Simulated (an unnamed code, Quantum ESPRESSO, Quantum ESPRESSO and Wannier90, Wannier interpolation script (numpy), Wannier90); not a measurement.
## free-standing square Fe monolayer, spacing 2.822 A: anomalous Hall and Nernst conductivities from Wannier functions

Aim: the intrinsic anomalous Hall and Nernst conductivities of free-standing square Fe monolayer, spacing 2.822 A, and how far they are converged.

Main program and level: Quantum ESPRESSO and Wannier90; PBEsol, plane waves, spinors with spin–orbit coupling; Wannier interpolation.

## (1) The starting structure

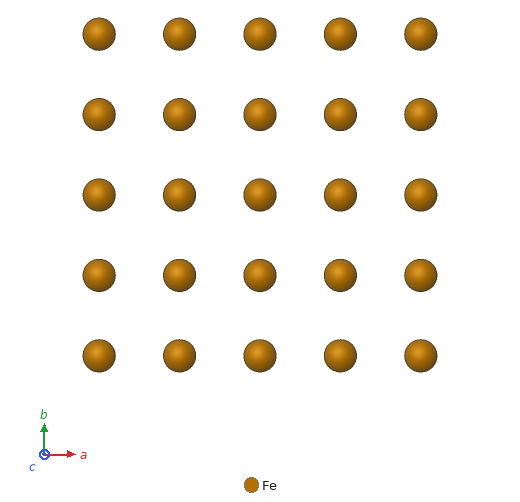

Start, viewed from above; iron orange. 4×4×1 cells are drawn. Some periodic images of atoms are drawn too.

The cell holds 1 atom: 1 Fe. Cell: a = 2.822 Å, b = 2.822 Å, c = 14.000 Å, α = 90.0°, β = 90.0°, γ = 90.0°. model lattice. Vacuum lies along c.

 

## (2) The state with spin–orbit coupling

Anomalous and spin Hall currents need spin–orbit coupling here, so the states are spinors from the start. The run fixes the density and the energy scale for the windows of the Wannier step. With the coupling on, the direction of the moments lowers the symmetry and decides which components may be finite.

Starting order: parallel moments, majority spin along (0.00, 0.00, 1.00).

File scf.in:

```
&control
  calculation = 'scf', prefix = 'w', outdir = './tmp', pseudo_dir = './pseudo'
/
&system
  ibrav = 0, nat = 1, ntyp = 1
  ecutwfc = 77
  occupations = 'smearing', smearing = 'fd', degauss = 0.003675
  nbnd = 29
  noncolin = .true., lspinorb = .true.
  starting_magnetization(1) = 0.262, angle1(1) = 0.0000, angle2(1) = 0.0000
/
&electrons
  conv_thr = 1e-09, mixing_beta = 0.4, mixing_mode = 'plain', electron_maxstep = 100
/
CELL_PARAMETERS angstrom
 2.82200000 0.00000000 0.00000000
 0.00000000 2.82200000 0.00000000
 0.00000000 0.00000000 14.00000000
ATOMIC_SPECIES
 Fe 1.0 Fe.upf
ATOMIC_POSITIONS crystal
 Fe 0.00000000 0.00000000 0.50000000
K_POINTS automatic
 7 7 1 0 0 0
```

On the command line:

```
OMP_NUM_THREADS=1 mpirun -n 2 pw.x -nk 2 -in scf.in > scf.out
```

What it wrote:

```text
[excerpt: banner, timings and solver notes left out]
Program PWSCF v.7.5 starts
     bravais-lattice index     =            0
     lattice parameter (alat)  =       5.3328  a.u.
     unit-cell volume          =     752.3824 (a.u.)^3
     number of atoms/cell      =            1
     number of atomic types    =            1
     number of electrons       =        16.00
     number of Kohn-Sham states=           29
     kinetic-energy cutoff     =      77.0000  Ry
     charge density cutoff     =     308.0000  Ry
     scf convergence threshold =      1.0E-09
     mixing beta               =       0.4000
     number of iterations used =            8  plain     mixing
     Exchange-correlation= PBESOL
                           (   1   4  10   8   0   0   0)
     Noncollinear calculation with spin-orbit
     celldm(1)=   5.332807  celldm(2)=   0.000000  celldm(3)=   0.000000
     celldm(4)=   0.000000  celldm(5)=   0.000000  celldm(6)=   0.000000
     crystal axes: (cart. coord. in units of alat)
               a(1) = (   1.000000   0.000000   0.000000 )
               a(2) = (   0.000000   1.000000   0.000000 )
               a(3) = (   0.000000   0.000000   4.961021 )
     reciprocal axes: (cart. coord. in units 2 pi/alat)
               b(1) = (  1.000000  0.000000  0.000000 )
               b(2) = (  0.000000  1.000000  0.000000 )
               b(3) = (  0.000000  0.000000  0.201571 )
     PseudoPot. # 1 for Fe read from file:
     ./pseudo/Fe.upf
     Pseudo is Norm-conserving + core correction, Zval = 16.0
     Generated using ONCVPSP code by D. R. Hamann
     atomic species   valence    mass     pseudopotential
     Fe               16.00     1.00000     Fe( 1.00)
     16 Sym. Ops., with inversion, found
   Cartesian axes
     site n.     atom                  positions (alat units)
         1        Fe     tau(   1) = (   0.0000000   0.0000000   2.4805103  )
     number of k points=    10  Fermi-Dirac smearing, width (Ry)=  0.0037
                       cart. coord. in units 2pi/alat
        k(    1) = (   0.0000000   0.0000000   0.0000000), wk =   0.0204082
        k(    2) = (   0.0000000   0.1428571   0.0000000), wk =   0.0816327
        k(    3) = (   0.0000000   0.2857143   0.0000000), wk =   0.0816327
        k(    4) = (   0.0000000   0.4285714   0.0000000), wk =   0.0816327
        k(    5) = (   0.1428571   0.1428571   0.0000000), wk =   0.0816327
        k(    6) = (   0.1428571   0.2857143   0.0000000), wk =   0.1632653
        k(    7) = (   0.1428571   0.4285714   0.0000000), wk =   0.1632653
        k(    8) = (   0.2857143   0.2857143   0.0000000), wk =   0.0816327
[... cut ...]
          k = 0.1429 0.4286 0.0000 (  8569 PWs)   bands (ev):
   -90.0388 -86.7766 -56.8138 -56.8030 -55.6380 -53.2276 -52.8804 -52.3504
    -4.7518  -4.6188  -4.2502  -4.0633  -3.8923  -2.4313  -1.9324  -1.4698
    -1.4083  -0.8168  -0.7003  -0.0358   1.6169   2.7861   2.9878   3.6471
     5.8601   5.8931   6.2542   6.5497   7.3183
          k = 0.2857 0.2857 0.0000 (  8578 PWs)   bands (ev):
   -90.0383 -86.7762 -56.8134 -56.8045 -55.6408 -53.2290 -52.8800 -52.3541
    -4.6764  -4.4492  -4.3624  -4.1943  -3.7815  -2.7014  -2.3878  -1.6185
    -1.2567  -1.2314  -0.7178  -0.5659   2.4466   3.1186   5.0853   5.1336
     5.5853   6.3213   6.3448   6.4305   6.5568
          k = 0.2857 0.4286 0.0000 (  8565 PWs)   bands (ev):
   -90.0365 -86.7742 -56.8133 -56.8121 -55.6507 -53.2394 -52.8784 -52.3653
    -4.7193  -4.5205  -4.4932  -4.2019  -3.4775  -2.1112  -1.7452  -1.2632
    -1.0748  -0.5554  -0.3216   0.7341   2.5808   3.4864   4.2472   4.9342
     6.9866   7.0226   7.3495   7.6759   8.3586
          k = 0.4286 0.4286 0.0000 (  8556 PWs)   bands (ev):
   -90.0348 -86.7722 -56.8218 -56.8109 -55.6605 -53.2492 -52.8768 -52.3768
    -5.0006  -4.4647  -4.4008  -4.3991  -2.9115  -2.3217  -1.6144  -1.5369
    -0.4521  -0.0783   1.4382   2.0858   3.2905   3.7990   6.0315   6.0646
     6.8169   7.2675   8.0806   8.5710   8.7516
     the Fermi energy is    -1.4834 ev
!    total energy              =    -250.17628634 Ry
     estimated scf accuracy    <          6.0E-10 Ry
     smearing contrib. (-TS)   =      -0.00137825 Ry
     internal energy E=F+TS    =    -250.17490808 Ry
     The total energy is F=E-TS. E is the sum of the following terms:
     one-electron contribution =    -550.63591022 Ry
     hartree contribution      =     273.29953425 Ry
     xc contribution           =     -35.00004064 Ry
     ewald contribution        =      62.16150853 Ry
     total magnetization       =     0.00     0.00     3.24 Bohr mag/cell
     absolute magnetization    =     3.32 Bohr mag/cell
     convergence has been achieved in  13 iterations
     XML data file, charge density, pseudopotentials, collected wavefunctions
     Called by init_run:
     Called by electrons:
     Called by c_bands:
     Called by *egterg:
     Called by h_psi:
                                        0.00s GPU  (     321 calls)
     General routines
     Parallel routines
=------------------------------------------------------------------------------=
   JOB DONE.
=------------------------------------------------------------------------------=
=------------------------------------------------------------------------------=
   JOB DONE.
=------------------------------------------------------------------------------=
```

The job ended after 40 s (2 MPI ranks of Arm Neoverse V2, shared host; 80 s of CPU time).

Numbers from this step:

| Item | Value |
| --- | --- |
| Fermi energy | -1.483 eV |
| magnetization | 0, 0, 3.24 μB |
| absolute magnetization | 3.32 μB |

Spin moment in the sphere by atom:

```tsv
atom	x (μB)	y (μB)	z (μB)	size
Fe1	0.00	0.00	3.20	3.20
```

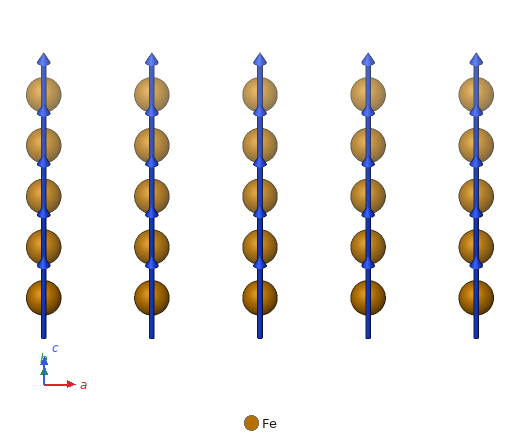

Spin moment in the sphere as arrows, the longest 3.20 μB. 4×4×1 cells are drawn. Some periodic images of atoms are drawn too.

The run ends ferromagnetic, in the typed pattern.

## (3) States along a path

A path that lies mostly off the mesh serves as the test of the interpolation.

File bands.in:

```
&control
  calculation = 'bands', prefix = 'w', outdir = './tmp', pseudo_dir = './pseudo', verbosity = 'low'
/
&system
  ibrav = 0, nat = 1, ntyp = 1
  ecutwfc = 77
  occupations = 'smearing', smearing = 'fd', degauss = 0.003675
  nbnd = 29
  noncolin = .true., lspinorb = .true.
  starting_magnetization(1) = 0.262, angle1(1) = 0.0000, angle2(1) = 0.0000
/
&electrons
  conv_thr = 1e-09, mixing_beta = 0.4, mixing_mode = 'plain', electron_maxstep = 100, diago_full_acc = .true.
/
CELL_PARAMETERS angstrom
 2.82200000 0.00000000 0.00000000
 0.00000000 2.82200000 0.00000000
 0.00000000 0.00000000 14.00000000
ATOMIC_SPECIES
 Fe 1.0 Fe.upf
ATOMIC_POSITIONS crystal
 Fe 0.00000000 0.00000000 0.50000000
K_POINTS crystal_b
4
 0.00000000 0.00000000 0.00000000 10
 0.00000000 0.50000000 0.00000000 10
 0.50000000 0.50000000 0.00000000 10
 0.00000000 0.00000000 0.00000000 10
```

On the command line:

```
OMP_NUM_THREADS=1 mpirun -n 2 pw.x -nk 2 -in bands.in > bands.out
```

What it wrote:

```text
[excerpt: banner, timings and solver notes left out]
[banner, memory and clock lines left out]
     bravais-lattice index     =            0
     lattice parameter (alat)  =       5.3328  a.u.
     unit-cell volume          =     752.3824 (a.u.)^3
     number of atoms/cell      =            1
     number of atomic types    =            1
     number of electrons       =        16.00
     number of Kohn-Sham states=           29
     kinetic-energy cutoff     =      77.0000  Ry
     charge density cutoff     =     308.0000  Ry
     Exchange-correlation= PBESOL
[...]
-1.3154  -1.0116  -0.9349  -0.6886  -0.3188   0.0867   2.1533   2.2454
     3.2977   3.3320   3.6928   3.8754   6.7797
          k = 0.0000 0.0000 0.0000 (  8649 PWs)   bands (ev):
   -90.0452 -86.7837 -56.8187 -56.7730 -55.6049 -53.1920 -52.8862 -52.3123
    -6.2373  -5.6113  -4.7742  -4.7230  -3.8381  -3.7736  -3.4708  -2.3459
    -1.3439  -1.0683  -0.7479  -0.6965  -0.6352   0.1228   2.0612   2.1557
     3.1999   3.2299   3.6026   3.7896   6.6816
     XML data file, pseudopotentials, collected wavefunctions
                                        0.00s GPU  (     770 calls)
                                        0.00s GPU  (     770 calls)
```

Wall time 72 s (2 MPI ranks); 2.4 min of CPU time.

## (4) States on the Wannier mesh

This interface needs every point of a uniform mesh, without symmetry, and many empty states for the outer window.

File nscf.in:

```
&control
  calculation = 'nscf', prefix = 'w', outdir = './tmp', pseudo_dir = './pseudo', verbosity = 'low'
/
&system
  ibrav = 0, nat = 1, ntyp = 1
  ecutwfc = 77
  occupations = 'smearing', smearing = 'fd', degauss = 0.003675
  nbnd = 89
  noncolin = .true., lspinorb = .true.
  starting_magnetization(1) = 0.262, angle1(1) = 0.0000, angle2(1) = 0.0000
  nosym = .true., noinv = .true.
/
&electrons
  conv_thr = 1e-09, mixing_beta = 0.4, mixing_mode = 'plain', electron_maxstep = 100, diago_full_acc = .true.
/
CELL_PARAMETERS angstrom
 2.82200000 0.00000000 0.00000000
 0.00000000 2.82200000 0.00000000
 0.00000000 0.00000000 14.00000000
ATOMIC_SPECIES
 Fe 1.0 Fe.upf
ATOMIC_POSITIONS crystal
 Fe 0.00000000 0.00000000 0.50000000
K_POINTS crystal
25
 0.0000000000 0.0000000000 0.0000000000 0.04000000
 0.0000000000 0.2000000000 0.0000000000 0.04000000
 0.0000000000 0.4000000000 0.0000000000 0.04000000
 ... (the rest of the uniform mesh)
```

On the command line:

```
OMP_NUM_THREADS=1 mpirun -n 2 pw.x -nk 2 -in nscf.in > nscf.out
```

What it wrote:

```text
[excerpt: banner, timings and solver notes left out]
[banner, memory and clock lines left out]
     bravais-lattice index     =            0
     lattice parameter (alat)  =       5.3328  a.u.
     unit-cell volume          =     752.3824 (a.u.)^3
     number of atoms/cell      =            1
     number of atomic types    =            1
     number of electrons       =        16.00
     number of Kohn-Sham states=           89
     kinetic-energy cutoff     =      77.0000  Ry
     charge density cutoff     =     308.0000  Ry
[...]
19.0704  19.5552  19.5922  19.6464  19.6814  19.6834  19.7489  19.8063
    20.0474  20.2710  20.2949  20.3646  20.6247  20.8849  22.2634  22.7743
    23.1797  23.4732  24.2926  24.6351  24.7134  24.7757  24.7994  24.8171
    25.0091  25.1506  25.6598  25.7377  26.3348  26.4680  26.7342  26.8479
    26.9566
     the Fermi energy is    -1.5206 ev
     (compare with:    -1.4834 eV, computed in scf)
     XML data file, pseudopotentials, collected wavefunctions
                                        0.00s GPU  (     677 calls)
                                        0.00s GPU  (     677 calls)
```

Elapsed: 4.4 min, on 2 MPI ranks.

## (5) Overlaps, projections and spin matrices

Overlaps between neighbouring points give spreads and the position operator; the spin matrices serve the spin current.

File pw2wan.in:

```
&inputpp
  outdir = './tmp', prefix = 'w', seedname = 'w'
  write_mmn = .true., write_amn = .true., write_spn = .true., spn_formatted = .true.
/
```

On the command line:

```
OMP_NUM_THREADS=1 mpirun -n 2 pw2wannier90.x -in pw2wan.in > pw2wannier90.out
```

What it wrote:

```text
[excerpt: banner, timings and solver notes left out]
[banner, memory and clock lines left out]
     Reading nscf_save data
     ./tmp/w.save/
     IMPORTANT: XC functional enforced from input :
     Exchange-correlation= PBESOL
                           (   1   4  10   8   0   0   0)
     Any further DFT definition will be discarded
     Please, verify this is what you really want
     Reading collected, re-writing distributed wavefunctions
      Spin CASE ( non-collinear )
  Wannier mode is: standalone
  -----------------
  *** Reading nnkp
  -----------------
[...]
0.000000    0.000000    2.480510  1  1  1    1.000000
[... cut ...]
  *** Compute  A projections
  Number of local k points =       25
  AMN calculated
  ---------------
  *** Compute  M
  ---------------
  Number of local k points =       25
  MMN calculated
  ------------------
  *** Compute  Spin
  ------------------
  Number of local k points =       25
  SPIN calculated
  *** Orbital terms are not computed
  *** SHC terms are not computed
  ----------------
  *** Write bands
  ----------------
  *** Plot info is not printed
  *** Parity info is not printed
  ------------
  *** Stop pp
  ------------
     Internal routines:
     Internal routines:
```

The job ended after 38 s (2 MPI ranks).

## (6) Wannier90

The subspace is chosen for smoothness across the zone with the frozen states kept; with no localisation steps the functions are the projections of the trial orbitals on that subspace.

File w.win:

```
num_wann = 18
num_bands = 81
exclude_bands = 1-8
dis_win_max = 24.86
dis_froz_max = 1.52
dis_num_iter = 100
dis_conv_tol = 1e-7
dis_mix_ratio = 0.8
num_iter = 0
conv_tol = 1e-6
conv_window = 4
num_print_cycles = 50
guiding_centres = true
spinors = true
spn_formatted = true
write_u_matrices = true
begin projections
f=0.000000,0.000000,0.500000:s;p;d
end projections
begin unit_cell_cart
ang
 2.82200000 0.00000000 0.00000000
 0.00000000 2.82200000 0.00000000
 0.00000000 0.00000000 14.00000000
end unit_cell_cart
begin atoms_frac
Fe 0.00000000 0.00000000 0.50000000
end atoms_frac
mp_grid = 5 5 1
begin kpoints
 0.0000000000 0.0000000000 0.0000000000
 0.0000000000 0.2000000000 0.0000000000
 0.0000000000 0.4000000000 0.0000000000
 ... (the rest of the uniform mesh)
end kpoints
```

On the command line:

```
OMP_NUM_THREADS=1 mpirun -n 2 wannier90.x w > wannier90.out
```

What it wrote:

```text
[excerpt: banners, tables of k-points and intermediate centres left out]
                                    SYSTEM
                                    ------
                              Lattice Vectors (Ang)
                    a_1     2.822000   0.000000   0.000000
                    a_2     0.000000   2.822000   0.000000
                    a_3     0.000000   0.000000  14.000000
                   Unit Cell Volume:     111.49158  (Ang^3)
                        Reciprocal-Space Vectors (Ang^-1)
                    b_1     2.226501   0.000000   0.000000
                    b_2     0.000000   2.226501   0.000000
                    b_3     0.000000   0.000000   0.448799
 *----------------------------------------------------------------------------*
 |   Site       Fractional Coordinate          Cartesian Coordinate (Ang)     |
 +----------------------------------------------------------------------------+
 | fe   1   0.00000   0.00000   0.50000   |    0.00000   0.00000   7.00000    |
 *----------------------------------------------------------------------------*
                                ------------
                                K-POINT GRID
                                ------------
             Grid size =  5 x  5 x  1      Total points =   25
 *---------------------------------- MAIN ------------------------------------*
 |  Number of Wannier Functions               :                18             |
 |  Number of Objective Wannier Functions     :                18             |
 |  Number of input Bloch states              :                81             |
 |  Output verbosity (1=low, 5=high)          :                 1             |
[... cut ...]
 |  Iter     Omega_I(i-1)      Omega_I(i)      Delta (frac.)    Time   |<-- DIS
 +---------------------------------------------------------------------+<-- DIS
[... further iterations ...]
             <<<      Delta < 1.000E-07  over  3 iterations     >>>
             <<< Disentanglement convergence criteria satisfied >>>
        Final Omega_I    16.27801205 (Ang^2)
 +----------------------------------------------------------------------------+
 Writing checkpoint file w.chk... done
 *------------------------------- WANNIERISE ---------------------------------*
[... further iterations ...]
 | Iter  Delta Spread     RMS Gradient      Spread (Ang^2)  |<-- CONV
 +--------------------------------------------------------------------+<-- CONV
 Initial State
      0     0.260E+02     0.0000000000       26.0195831033  <-- CONV
 Final State
  WF centre and spread    1  (  0.000000,  0.000000,  7.000000 )     2.05835477
  WF centre and spread    2  (  0.000000,  0.000000,  7.000000 )     2.13252548
  WF centre and spread    3  ( -0.000000, -0.000000,  7.000000 )     3.12433407
  WF centre and spread    4  ( -0.000000, -0.000000,  7.000000 )     3.37609542
  WF centre and spread    5  (  0.000000,  0.000000,  7.000000 )     2.29933741
  WF centre and spread    6  (  0.000000,  0.000000,  7.000000 )     2.39730887
  WF centre and spread    7  ( -0.000000,  0.000000,  7.000000 )     2.29933741
  WF centre and spread    8  ( -0.000000,  0.000000,  7.000000 )     2.39730887
  WF centre and spread    9  ( -0.000000,  0.000000,  7.000000 )     0.53757760
  WF centre and spread   10  (  0.000000, -0.000000,  7.000000 )     0.69587046
  WF centre and spread   11  ( -0.000000, -0.000000,  7.000000 )     0.53766889
  WF centre and spread   12  ( -0.000000, -0.000000,  7.000000 )     0.66106533
  WF centre and spread   13  (  0.000000,  0.000000,  7.000000 )     0.53766889
  WF centre and spread   14  (  0.000000,  0.000000,  7.000000 )     0.66106533
  WF centre and spread   15  ( -0.000000, -0.000000,  7.000000 )     0.54463849
  WF centre and spread   16  (  0.000000, -0.000000,  7.000000 )     0.58017529
  WF centre and spread   17  ( -0.000000,  0.000000,  7.000000 )     0.54043987
  WF centre and spread   18  (  0.000000, -0.000000,  7.000000 )     0.63881066
  Sum of centres and spreads (  0.000000,  0.000000,126.000000 )    26.01958310
         Spreads (Ang^2)       Omega I      =    16.278012048
        ================       Omega D      =     0.000024398
                               Omega OD     =     9.741546656
    Final Spread (Ang^2)       Omega Total  =    26.019583103
 Writing checkpoint file w.chk... done
 *---------------------------------------------------------------------------*
 |                               PLOTTING                                    |
 *---------------------------------------------------------------------------*
 All done: wannier90 exiting
```

Read from the output:

```yaml
gauge_invariant_spread: 16.28 Å²
diagonal_spread: 2.44e-5 Å²
off_diagonal_spread: 9.742 Å²
total_spread: 26.02 Å²
```

(Continued in part 2 of 3.)

[Logs and program files are shortened in this print: banners, set-up blocks, solver, clock and traceback lines can be left out without a mark of their own.]

[Logs are printed without paths, hosts, clocks, repeated set-up lines and the standing remarks that a program may print on its own settings, such as how far it seeks lower states.]

[Hosts, paths, dates, database ids (printed as entryN), source tags and the programs' standing remarks are cut or masked in the printed files.]

[Where a cell is said to come from a database of computed structures, the database is the Materials Project.]

[Lattice constants of own cells that a recipe calls measured were typed without a cited source.]
